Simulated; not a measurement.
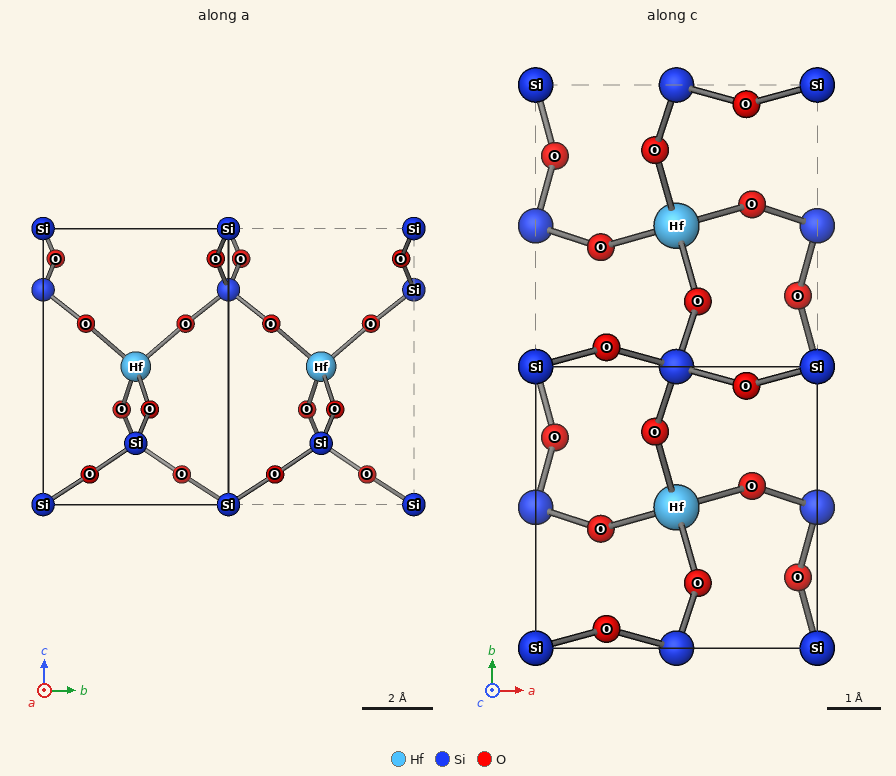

Ball-and-stick drawing of the structure, looking along the a axis and along the c axis. The picture spans 1×2×1 cells, one conventional unit cell being drawn with solid lines.

HfSi₃O₈, space group P-4 (No. 81), a = 5.33 Å, b = 5.33 Å, c = 7.94 Å, α = 90.00°, β = 90.00°, γ = 90.00°.

The calculation used DFT PBE, scalar-relativistic, plane waves, PAW, with a kinetic-energy cutoff of 420 eV, 4×4×4 k-mesh, no spin polarisation.

Does it come out as a metal, or with a gap?

Answer. An insulator at this level, with a gap of 4.90 eV on the k-mesh (the true edges may lie between mesh points, so the gap can be somewhat smaller).

Starting structure: a structure type filled with these elements by a generator (whether the compound takes this form wasn't checked). The final geometry of a relaxation with DFT PBE, scalar-relativistic, plane waves, PAW is shown.

The PBE cell relaxation behind this (12 atoms in its input) took 2.8 min of wall time on one thread of Intel Xeon Platinum 8375C (Ice Lake), with a peak memory of 0.57 GiB. The host was shared with other jobs. The program was a development build.
